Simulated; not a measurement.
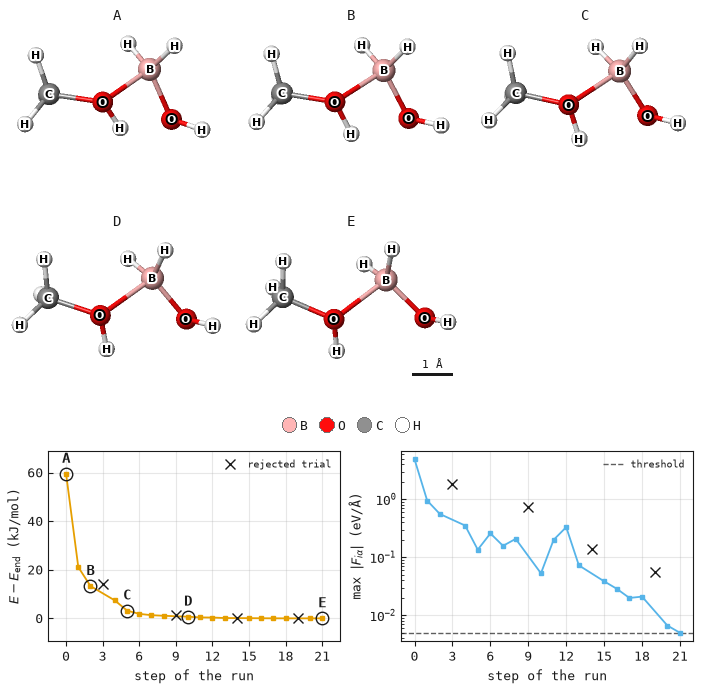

Frames of a relaxation of CH₇BO₂ (started from a transition state, displaced along its imaginary mode), marked on the history of the run. A ball-and-stick model, seen face on.

All numbers below come from an electronic-structure code, RKS PBE0-D4/def2-TZVP.

The input:
```yaml
crystal:
  periodic: [false, false, false]
  atoms:
    - {symbol: B, position_ang: [0.168045, 1.126542, 0.281574]}
    - {symbol: O, position_ang: [0.291668, -0.508519, 0.350257]}
    - {symbol: C, position_ang: [-0.833532, -1.304574, -0.058127]}
    - {symbol: H, position_ang: [-0.927651, 1.371763, -0.177446]}
    - {symbol: H, position_ang: [0.423216, 1.571139, 1.371771]}
    - {symbol: H, position_ang: [0.893794, -0.309782, -0.281041]}
    - {symbol: O, position_ang: [1.252955, 1.144908, -0.707907]}
    - {symbol: H, position_ang: [-1.227543, -0.946708, -1.008167]}
    - {symbol: H, position_ang: [-0.504810, -2.338062, -0.132413]}
    - {symbol: H, position_ang: [-1.623219, -1.234802, 0.696442]}
    - {symbol: H, position_ang: [2.087077, 1.428094, -0.334944]}
basis:
  gaussian: {orbitals: def2-TZVP}
hamiltonian: {xc: pbe0, dispersion: d4}
relax: {f_tol: 0.005, max_steps: 200}
```

Run as
```bash
dft run in.yaml --threads 4 --pin off --events-out ev --progress --plain --max-ram 9574MiB
```

> Describe the path.

After 17 accepted moves (21 points after the start) the energy has fallen by 59.4 kJ/mol. The largest force component goes from 4.9 to 0.005 eV/Å. The line search rejected the trial steps at points 3, 9, 14, 19 of the run, counted from 0. The largest move after the best rigid fit is that of H6, 0.71 Å. Largest moves by element: H 0.71 Å, O 0.53 Å, B 0.19 Å, C 0.12 Å. Among the contacts that change: B1–O2 1.641 → 1.796 Å, O2–H6 0.895 → 0.965 Å, B1–O7 1.468 → 1.401 Å, O2–C3 1.438 → 1.426 Å. Bond angles that change, for instance: B1–O2–H6 78.5° → 101.6°, O2–B1–O7 89.1° → 101.5°, O2–B1–H5 108.3° → 99.3°. Among other motions, groups turn about B1–O2 by about 40°. Cost: 38 s on 4 threads of Arm Neoverse V1, with other jobs on the host. From step 0 to 2: H11 moves most (0.18 Å), energy −46.2 kJ/mol. From step 2 to 5: H6 moves most (0.20 Å), energy −10.1 kJ/mol. From step 5 to 10: H6 moves most (0.22 Å), energy −2.51 kJ/mol. From step 10 to 21: H6 moves most (0.23 Å), energy −0.67 kJ/mol.

| step | E − E(0), kJ/mol | largest force component, eV/Å | note |
| --- | --- | --- | --- |
| 0 | 0.00 | 4.8602 |  |
| 1 | -38.36 | 0.9475 |  |
| 2 | -46.17 | 0.5578 |  |
| 3 | -45.42 | 1.7980 | rejected |
| 4 | -52.09 | 0.3526 |  |
| 5 | -56.26 | 0.1354 |  |
| 6 | -57.60 | 0.2578 |  |
| 7 | -58.15 | 0.1575 |  |
| 8 | -58.39 | 0.2078 |  |
| 9 | -58.06 | 0.7328 | rejected |
| 10 | -58.78 | 0.0530 |  |
| 11 | -59.06 | 0.1996 |  |
| 12 | -59.11 | 0.3310 |  |
| 13 | -59.32 | 0.0726 |  |
| 14 | -59.28 | 0.1408 | rejected |
| 15 | -59.37 | 0.0385 |  |
| 16 | -59.41 | 0.0287 |  |
| 17 | -59.43 | 0.0199 |  |
| 18 | -59.44 | 0.0210 |  |
| 19 | -59.44 | 0.0561 | rejected |
| 20 | -59.45 | 0.0067 |  |
| 21 | -59.45 | 0.0050 |  |
